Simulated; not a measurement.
**Ba on Pb(100): change of the work function**

How does Ba on the top site change the work function of Pb(100) as the layer fills?

Calculated with an electronic-structure code; plane-wave DFT, PBE, built-in PAW, in the first sound run; inputs show where later runs differ.

### Step 1. The structure

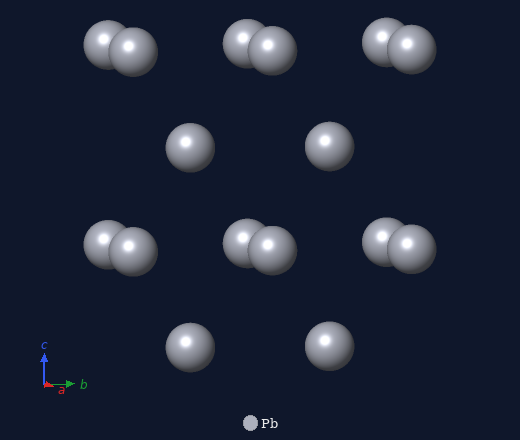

The cell as given, from the side, with the c axis up (lead light grey). 1×2×1 cells are drawn. Some periodic images of atoms are drawn too.

The cell holds 4 atoms: 4 Pb. Its edges and angles: a = 3.500 Å, b = 3.500 Å, c = 25.425 Å, α = 90.0°, β = 90.0°, γ = 90.0°. Vacuum lies along c.

### Step 2. The clean slab

The bare slab comes first, as the zero from which every change is counted. The two lowest layers are held at bulk places and the upper ones relax. The dipole correction removes the false field that a one-sided slab makes across the periodic vacuum, so each face gets a flat vacuum level of its own.

input.yaml

```yaml
crystal:
  lattice:
    - [3.5001785669, 0.0, 0.0]
    - [0.0, 3.5001785669, 0.0]
    - [0.0, 0.0, 25.425]
  atoms:
    - { symbol: Pb, position: [0.5, 0.5, 0.3539823009] }
    - { symbol: Pb, position: [0.0, 0.0, 0.4513274336] }
    - { symbol: Pb, position: [0.5, 0.5, 0.5486725664] }
    - { symbol: Pb, position: [0.0, 0.0, 0.6460176991] }
kpoints:
  mp_grid: { grid: [9, 9, 1] }
hamiltonian:
  xc: pbe
scf:
  occupations: { method: fermi_dirac, width: 0.1 }
  convergence: { dr2_threshold: 1.0e-08 }
efield:
  axis: 3
  dipole_correction: true
  ramp_position: 0.97
  ramp_width: 0.06
relax:
  f_tol: 0.02
  max_steps: 60
  constraints: [{ sites: [0, 1] }]
output:
  write_potential: true
  write_density: true
  volumetric_format: npy
```

The run is started by

```sh
$ dft run input.yaml --threads 4 --pin off --max-ram 12288MiB --backend cpu --events-out ev --progress --plain --runs-dir out
```

Numbers of over 12 decimals in the logs are rounded to 6 here.

Log:

```text
Engine: dft, aarch64-unknown-linux-gnu
Pseudopotentials: kind: paw
Pseudopotential: Pb, paw, valence charge 14, recommended cutoff 420 eV (normal), Pb.paw
Functional definition: PBE
  parameter kappa = 0.804
  parameter beta = 0.066725
  exchange = pbe_x(kappa = kappa, mu = beta*pi^2/3)
  correlation = pbe_c(beta = beta)
Crystal: 4 atoms, lattice volume = 311.488 Å³
Basis set: ecut = 420 eV, 6073 PW (Γ), exchange–correlation on 48×48×360 points (8 copies of the dense FFT grid, shifted against one another)
Bands: 34, of which v1, the nominal top of the filled ones, is band 28 counted from 1 (27 counted from 0)
Symmetry: 8 space group operations
k-points: 15 of 81
Non-local potential: Pb, projectors of the file, l = 0: 2, l = 1: 2, l = 2: 2, l = 3: 2
PAW form: soft (Blöchl's): semilocal exchange-correlation on the pseudo side does not see the compensation charge
PAW one-centre angular grid: Pb, 590 points (default); XC on 64 Gauss nodes
Initial density: superposition of atomic densities (neutral atoms: chi_scale 0, normalization atom), corrected by the library's trained network
Initial wavefunctions: pseudopotential atomic-orbital guess
Functional: x = pbe(κ = 0.804, μ = 0.219515), c = pbe(β = 0.066725)
SCF iter   1: F=—  HF=-47625.217844 eV  |F-HF|=—  |Δ(HF+E_count)|=         —  Δρ=1.16e-3  dr2=1.37e-2  ethr=1.77e-3  p=0.000 e·Å  D=2.40e-15 V/Å  ΔV_dip=-0.00 eV  dr2_dipole=1.68e-10  V_vac-E_F(+/−)=3.52/3.52 eV  ⟨swp⟩=7.7  Hψ=2326  notcnv=0
efield: sawtooth ramp at fractional position 0.9700 (set: `efield.ramp_position`, or a place that a band, a saddle search or an elastic batch's reference lends), width 0.0600; the density the first Hamiltonian is built on has a dipole p = 0.000 e·Å; the dipole correction subtracts the counter field D = 2.40e-15 V/Å, which shifts the + side's vacuum level by -0.00 eV against the − side's; the planar-averaged density in the ramp window peaks in size at 6.1e-6 e/Å³
preconditioner: auto → LDOS  [insulator: Δε(μ)=0.349 eV  Ē_g=15.807 eV  σ=0.100 eV  W_gap=0.58  n_scr=52 (ndim 8)  ℏωp=15.7 eV  f_vac=0.550  D(μ)=1.53/eV (n_scr^D=6)  ε∞_Penn≈2.0  β→1.0]
SCF iter   2: F=—  HF=-47625.217530 eV  |F-HF|=—  |Δ(HF+E_count)|=   3.13e-4  Δρ=4.62e-4  dr2=3.82e-3  ethr=2.44e-5  p=-0.000 e·Å  D=-3.52e-6 V/Å  ΔV_dip=0.00 eV  dr2_dipole=2.11e-8  V_vac-E_F(+/−)=3.75/3.75 eV  ⟨swp⟩=2.8  Hψ=1143  notcnv=0  defer=1
SCF iter   3: F=—  HF=-47625.217316 eV  |F-HF|=—  |Δ(HF+E_count)|=   2.15e-4  Δρ=2.58e-4  dr2=6.02e-4  ethr=6.82e-6  p=0.000 e·Å  D=6.08e-6 V/Å  ΔV_dip=-0.00 eV  dr2_dipole=1.83e-8  V_vac-E_F(+/−)=3.71/3.71 eV  ⟨swp⟩=2.5  Hψ=925  notcnv=0  defer=1
SCF iter   4: F=—  HF=-47625.217243 eV  |F-HF|=—  |Δ(HF+E_count)|=   7.29e-5  Δρ=4.49e-5  dr2=1.53e-5  ethr=1.07e-6  p=0.000 e·Å  D=1.07e-6 V/Å  ΔV_dip=-0.00 eV  dr2_dipole=1.39e-10  V_vac-E_F(+/−)=3.72/3.72 eV  ⟨swp⟩=2.0  Hψ=855  notcnv=0  defer=1
SCF iter   5: F=—  HF=-47625.217227 eV  |F-HF|=—  |Δ(HF+E_count)|=   1.57e-5  Δρ=1.42e-5  dr2=1.09e-6  ethr=2.73e-8  p=0.000 e·Å  D=4.14e-7 V/Å  ΔV_dip=-0.00 eV  dr2_dipole=4.66e-13  V_vac-E_F(+/−)=3.72/3.72 eV  ⟨swp⟩=2.8  Hψ=960  notcnv=0  defer=1
SCF iter   6: F=—  HF=-47625.217251 eV  |F-HF|=—  |Δ(HF+E_count)|=   2.42e-5  Δρ=3.29e-6  dr2=7.17e-8  ethr=1.95e-9  p=-0.000 e·Å  D=-6.10e-8 V/Å  ΔV_dip=0.00 eV  dr2_dipole=4.22e-12  V_vac-E_F(+/−)=3.73/3.73 eV  ⟨swp⟩=2.8  Hψ=1020  notcnv=0  defer=1
SCF iter   7: F=-47625.217251 eV  HF=-47625.217251 eV  |F-HF|=5.89e-10  |Δ(HF+E_count)|=   3.09e-8  Δρ=1.19e-6  dr2=7.64e-9  ethr=1.79e-11  p=-0.000 e·Å  D=-4.91e-8 V/Å  ΔV_dip=0.00 eV  dr2_dipole=1.58e-12  V_vac-E_F(+/−)=3.73/3.73 eV  ⟨swp⟩=10.1  Hψ=3750  notcnv=0
SCF 1 converged in 7 iterations: F = -47625.217251 eV  dr2 = 7.64e-9
  greatest PAW one-centre occupation: 0.978 electrons in one spin orbital (limit 2), on the Pb atom at site 3 (counted from 0), in its partial waves of l = 2
relax step   1: F+E_penalty+E_count = -47625.21725127 eV  Δ(F+E_penalty+E_count) = +0.000e0 eV  max|allowed force component| = 4.716e-1 eV/Å  Δτ_max = 0.0000 Å  (7 SCF iters, accepted)
Initial density: handed on by an earlier stage of this run
Initial wavefunctions: those handed on with the density
iter 1 solved again at ethr=6.26e-5 eV; its pass at ethr=3.10e-3 eV (dr2=3.51e-2 eV) is discarded
SCF iter   1: F=—  HF=-47625.261358 eV  |F-HF|=—  |Δ(HF+E_count)|=         —  Δρ=1.49e-3  dr2=3.58e-2  ethr=6.26e-5  p=0.000 e·Å  D=6.95e-8 V/Å  ΔV_dip=-0.00 eV  dr2_dipole=8.76e-3  V_vac-E_F(+/−)=3.73/3.73 eV  ⟨swp⟩=1.1  Hψ=2315  notcnv=0  defer=1
efield: sawtooth ramp at fractional position 0.9700 (set: `efield.ramp_position`, or a place that a band, a saddle search or an elastic batch's reference lends), width 0.0600; the density the first Hamiltonian is built on has a dipole p = 0.000 e·Å; the dipole correction subtracts the counter field D = 6.95e-8 V/Å, which shifts the + side's vacuum level by -0.00 eV against the − side's; the planar-averaged density in the ramp window peaks in size at 8.0e-7 e/Å³
preconditioner: auto → LDOS  [insulator: Δε(μ)=0.335 eV  Ē_g=15.803 eV  σ=0.100 eV  W_gap=0.66  n_scr=52 (ndim 8)  ℏωp=15.7 eV  f_vac=0.546  D(μ)=1.60/eV (n_scr^D=6)  ε∞_Penn≈2.0  β→1.0]
SCF iter   2: F=—  HF=-47625.259389 eV  |F-HF|=—  |Δ(HF+E_count)|=   1.97e-3  Δρ=4.41e-4  dr2=4.23e-3  ethr=6.26e-5  p=-0.003 e·Å  D=-1.84e-3 V/Å  ΔV_dip=0.05 eV  dr2_dipole=2.98e-4  V_vac-E_F(+/−)=3.79/3.74 eV  ⟨swp⟩=1.7  Hψ=542  notcnv=0  defer=1
SCF iter   3: F=—  HF=-47625.259010 eV  |F-HF|=—  |Δ(HF+E_count)|=   3.79e-4  Δρ=1.75e-4  dr2=4.43e-4  ethr=7.55e-6  p=-0.001 e·Å  D=-4.76e-4 V/Å  ΔV_dip=0.01 eV  dr2_dipole=5.66e-7  V_vac-E_F(+/−)=3.73/3.72 eV  ⟨swp⟩=2.7  Hψ=889  notcnv=0  defer=1
SCF iter   4: F=—  HF=-47625.258974 eV  |F-HF|=—  |Δ(HF+E_count)|=   3.61e-5  Δρ=4.84e-5  dr2=1.75e-5  ethr=7.91e-7  p=-0.001 e·Å  D=-3.87e-4 V/Å  ΔV_dip=0.01 eV  dr2_dipole=2.93e-6  V_vac-E_F(+/−)=3.73/3.72 eV  ⟨swp⟩=2.7  Hψ=932  notcnv=0  defer=1
SCF iter   5: F=—  HF=-47625.258947 eV  |F-HF|=—  |Δ(HF+E_count)|=   2.70e-5  Δρ=1.01e-5  dr2=4.41e-7  ethr=3.12e-8  p=-0.001 e·Å  D=-3.77e-4 V/Å  ΔV_dip=0.01 eV  dr2_dipole=7.09e-8  V_vac-E_F(+/−)=3.73/3.72 eV  ⟨swp⟩=2.1  Hψ=890  notcnv=0  defer=1
SCF iter   6: F=—  HF=-47625.258976 eV  |F-HF|=—  |Δ(HF+E_count)|=   2.89e-5  Δρ=3.16e-6  dr2=1.54e-7  ethr=7.87e-10  p=-0.001 e·Å  D=-3.77e-4 V/Å  ΔV_dip=0.01 eV  dr2_dipole=5.79e-8  V_vac-E_F(+/−)=3.73/3.72 eV  ⟨swp⟩=2.1  Hψ=939  notcnv=0  defer=1
SCF iter   7: F=-47625.258976 eV  HF=-47625.258976 eV  |F-HF|=6.91e-10  |Δ(HF+E_count)|=  5.82e-11  Δρ=7.46e-7  dr2=3.75e-9  ethr=1.79e-11  p=-0.001 e·Å  D=-3.70e-4 V/Å  ΔV_dip=0.01 eV  dr2_dipole=5.44e-10  V_vac-E_F(+/−)=3.73/3.72 eV  ⟨swp⟩=8.4  Hψ=3864  notcnv=0
SCF 2 converged in 7 iterations: F = -47625.258976 eV  dr2 = 3.75e-9
  greatest PAW one-centre occupation: 0.978 electrons in one spin orbital (limit 2), on the Pb atom at site 0 (counted from 0), in its partial waves of l = 2
relax step   2: F+E_penalty+E_count = -47625.25897594 eV  Δ(F+E_penalty+E_count) = -4.172e-2 eV  max|allowed force component| = 8.561e-2 eV/Å  Δτ_max = 0.1942 Å  (7 SCF iters, accepted)
SCF iter   1: F=—  HF=-47625.260695 eV  |F-HF|=—  |Δ(HF+E_count)|=         —  Δρ=3.23e-4  dr2=1.58e-3  ethr=2.73e-5  p=-0.001 e·Å  D=-3.70e-4 V/Å  ΔV_dip=0.01 eV  dr2_dipole=3.63e-4  V_vac-E_F(+/−)=3.74/3.73 eV  ⟨swp⟩=4.3  Hψ=1427  notcnv=0  defer=1
efield: sawtooth ramp at fractional position 0.9700 (set: `efield.ramp_position`, or a place that a band, a saddle search or an elastic batch's reference lends), width 0.0600; the density the first Hamiltonian is built on has a dipole p = -0.001 e·Å; the dipole correction subtracts the counter field D = -3.70e-4 V/Å, which shifts the + side's vacuum level by +0.01 eV against the − side's; the planar-averaged density in the ramp window peaks in size at 7.8e-7 e/Å³
preconditioner: auto → LDOS  [insulator: Δε(μ)=0.300 eV  Ē_g=15.802 eV  σ=0.100 eV  W_gap=0.63  n_scr=52 (ndim 8)  ℏωp=15.7 eV  f_vac=0.546  D(μ)=1.65/eV (n_scr^D=6)  ε∞_Penn≈2.0  β→1.0]
SCF iter   2: F=—  HF=-47625.260606 eV  |F-HF|=—  |Δ(HF+E_count)|=   8.89e-5  Δρ=9.19e-5  dr2=1.99e-4  ethr=2.82e-6  p=-0.001 e·Å  D=-8.08e-4 V/Å  ΔV_dip=0.02 eV  dr2_dipole=4.31e-9  V_vac-E_F(+/−)=3.75/3.73 eV  ⟨swp⟩=1.1  Hψ=631  notcnv=0  defer=1
SCF iter   3: F=—  HF=-47625.260587 eV  |F-HF|=—  |Δ(HF+E_count)|=   1.91e-5  Δρ=4.06e-5  dr2=2.44e-5  ethr=3.55e-7  p=-0.001 e·Å  D=-6.15e-4 V/Å  ΔV_dip=0.02 eV  dr2_dipole=5.88e-7  V_vac-E_F(+/−)=3.74/3.72 eV  ⟨swp⟩=2.9  Hψ=962  notcnv=0  defer=1
SCF iter   4: F=—  HF=-47625.260566 eV  |F-HF|=—  |Δ(HF+E_count)|=   2.12e-5  Δρ=1.02e-5  dr2=6.17e-7  ethr=4.36e-8  p=-0.001 e·Å  D=-5.56e-4 V/Å  ΔV_dip=0.01 eV  dr2_dipole=1.02e-7  V_vac-E_F(+/−)=3.74/3.73 eV  ⟨swp⟩=2.7  Hψ=940  notcnv=0  defer=1
SCF iter   5: F=—  HF=-47625.260594 eV  |F-HF|=—  |Δ(HF+E_count)|=   2.87e-5  Δρ=2.42e-6  dr2=3.01e-8  ethr=1.10e-9  p=-0.001 e·Å  D=-5.53e-4 V/Å  ΔV_dip=0.01 eV  dr2_dipole=1.43e-9  V_vac-E_F(+/−)=3.74/3.73 eV  ⟨swp⟩=2.0  Hψ=898  notcnv=0  defer=1
SCF iter   6: F=-47625.260594 eV  HF=-47625.260594 eV  |F-HF|=8.05e-9  |Δ(HF+E_count)|=   2.77e-8  Δρ=7.36e-7  dr2=7.56e-9  ethr=1.79e-11  p=-0.001 e·Å  D=-5.52e-4 V/Å  ΔV_dip=0.01 eV  dr2_dipole=2.85e-9  V_vac-E_F(+/−)=3.74/3.73 eV  ⟨swp⟩=9.2  Hψ=3587  notcnv=0
SCF 3 converged in 6 iterations: F = -47625.260594 eV  dr2 = 7.56e-9
relax step   3: F+E_penalty+E_count = -47625.26059425 eV  Δ(F+E_penalty+E_count) = -1.618e-3 eV  max|allowed force component| = 7.828e-3 eV/Å  Δτ_max = 0.0412 Å  (6 SCF iters, accepted)
NSCF: frozen V_eff on 15 k-points
the band table was solved once a step of the walk had ended and its energy, with any forces and stress, was formed, with the checks that follow a solve (2601 applications of the Hamiltonian). They found nothing against the state; the energy, forces and stress were not computed again (output.eigenvalues in the input reference)
SCF converged after 6 iterations
Free energy (F): -47625.260594 eV
Harris-Foulkes:  -47625.260594 eV  (|F-HF|=8.05e-9)
Internal energy: -47625.203042 eV  (E = F + TS)
E sigma→0 (E₀):  -47625.231818 eV
Entropy (-TS):   -0.057552 eV (-14.388 meV/atom)
Fermi energy:    2.044991 eV
Dipole field:    D = -0.000494 V/Å  (p = -0.000851 e·Å, saw-weighted, corrected)
Work function:   Φ+ = 3.7400 eV   Φ− = 3.7274 eV
Levels:          The Fermi level and band energies are counted from a zero that moves with the ramp; work functions are not
--- Per-component energies (eV) ---
  E_band       = -649.225492
  E_kinetic    = 1152.853739
  E_local      = -40635.833998  (includes V_loc(G=0)·N_el)
  E_nonlocal   = 1398.064950
  E_hartree    = 19651.001352
  E_xc         = -881.201510
  E_vxc        = -527.329328  (∫ρ·V_xc dr)
  E_paw        = -41622.232326  (= ΣΔE_a)
  E_vpaw       = -1338.982204  (= ΣTr[D̂ρ^β])
  E_aug_tail   = 0.000194  (compensation charges beyond the density's cutoff)
  E_efield     = 0.000000  (sawtooth field / dipole correction)
  E_vefield    = 0.002469  (∫n·V_field dr)
  E_ewald      = 13312.144556
  E_smearing   = -0.057552  (= −TS)
  E_closure    = -0.000000  (closes the sum)
  Σ components = -47625.260594   (vs F -47625.260594, Δ=0.00e0)
--- Forces (eV/Å), atoms counted from 1 ---
  atom   1  Pb     0.00000000     0.00000000     0.18044349
  atom   2  Pb    -0.00000000     0.00000000    -0.19416792
  atom   3  Pb     0.00000000     0.00000000     0.00589815
  atom   4  Pb     0.00000000     0.00000000     0.00782756
  max |Σ_I F_I| component: 1.27e-6 eV/Å
--- Band table (eV; the first three rows and the last of 15) ---
  k-point 0: bands = [... 24 lower, -0.5789, 1.3368, 3.7096, 4.5166, 4.5166, 5.2547, 5.2958, 5.2958, ... 2 higher]
  k-point 1: bands = [... 24 lower, -0.4210, 1.2903, 2.9417, 3.3738, 4.6954, 4.7439, 4.8815, 5.4600, ... 2 higher]
  k-point 2: bands = [... 24 lower, -0.0748, 0.5212, 1.2290, 2.1647, 3.3430, 4.3123, 5.0555, 5.2159, ... 2 higher]
  k-point 14: bands = [... 24 lower, -0.7134, -0.3797, 0.0606, 0.1341, 1.3110, 1.8639, 2.4568, 3.1906, ... 2 higher]
--- Relaxed structure (3 steps of the walk, 3 accepted, 0 SCFs on fresh bases) ---
  F+E_penalty+E_count = -47625.26059425 eV   max|allowed force component| = 7.828e-3 eV/Å
  atoms:
    - { symbol: Pb, position: [0.5, 0.5, 0.3539823009] }
    - { symbol: Pb, position: [0.0, 0.0, 0.451327] }
    - { symbol: Pb, position: [0.5, 0.5, 0.557934] }
    - { symbol: Pb, position: [6.728979052708953e-18, 0.0, 0.650786] }
```

Run time: 9.6 s. Hardware: 4 threads of Arm Neoverse V1, shared host; peak memory 0.61 GiB; 37 s of CPU time.

The steps of the relaxation:

```csv
step,energy less that of the first step (eV),largest force component (eV/Å)
1,0.0000,0.4716
2,-0.0417,0.0856
3,-0.0433,0.0078
```

Forces are held to the 8 operations that the run works with; a distortion that breaks them can't arise in this run.

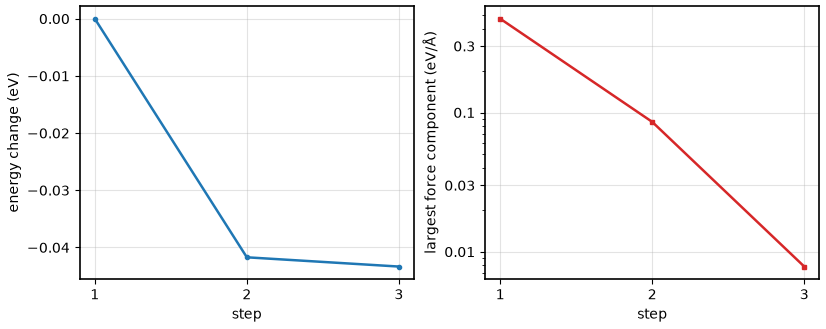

Energy and largest force along the relaxation.

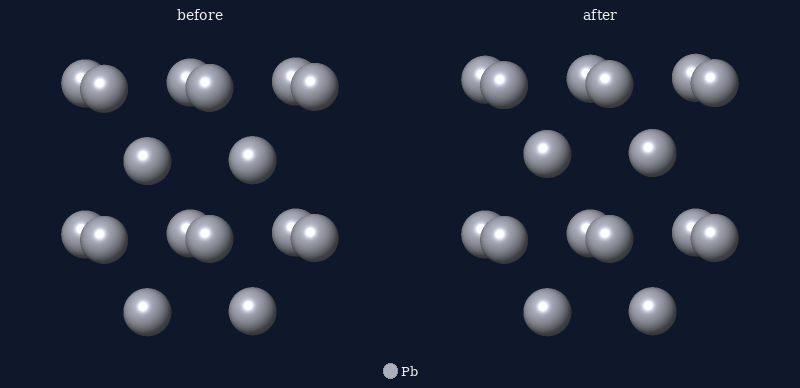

The structure before and after the relaxation, drawn at the same scale.

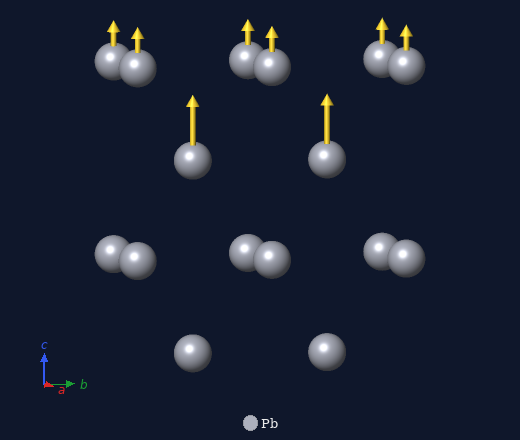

Displacements in the relaxation, exaggerated; the longest in the cell stands for 0.24 Å. 1×2×1 cells are drawn. Some periodic images of atoms are drawn too.

The atoms that moved most (Å):

```csv
atom,dx,dy,dz,length
Pb3,0.000,0.000,0.235,0.235
Pb4,0.000,0.000,0.121,0.121
```

The relaxed structure:

```xyz
4
Lattice="3.5002 0.0000 0.0000 0.0000 3.5002 0.0000 0.0000 0.0000 25.4250" Properties=species:S:1:pos:R:3
Pb    1.7501    1.7501    9.0000
Pb    0.0000    0.0000   11.4750
Pb    1.7501    1.7501   14.1855
Pb    0.0000    0.0000   16.5462
```

This step gave:

```yaml
energy_at_zero_smearing: -47625.2318 eV
work_function_upper_face: 3.740 eV
dipole_along_the_normal: -8.51e-4 e·Å
```

Running mean over 2.475 Å of the planar mean; the ramp of the sawtooth is left out. Table of electron's electrostatic potential energy less the Fermi level by z:

```csv
z (Å),electron's electrostatic potential energy less the Fermi level (eV)
3,3.73
4,3.73
5,3.72
6,3.62
7,2.55
8,-2.33
9,-5.37
10,-5.58
11,-5.57
12,-5.05
13,-4.40
14,-5.46
15,-6.15
16,-5.98
17,-4.69
18,0.136
19,3.36
20,3.70
21,3.74
22,3.74
```

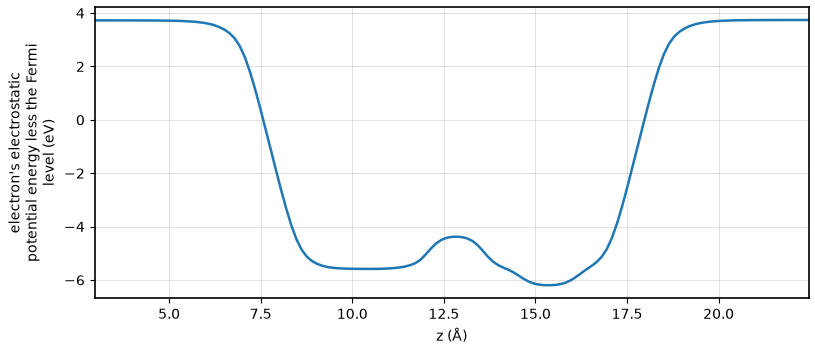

Electron's electrostatic potential energy less the Fermi level, plotted against z.

The relaxation took 3 steps and lowered the energy by 0.043 eV; the largest force on the free atoms ends at 0.0078 eV/Å.

The work function of the upper face is 3.74 eV.

[end of part 1 of 6]

[Logs are printed without paths, hosts, clocks, repeated set-up lines and the standing remarks that a program may print on its own settings, such as how far it seeks lower states.]

[Hosts, paths, dates, database ids (printed as entryN), source tags and the programs' standing remarks are cut or masked in the printed files.]

[Maps of the electrostatic potential energy from the program leave out the sawtooth potential of an applied field or a dipole correction, so their vacuum need not be flat; planar profiles and work functions include it.]
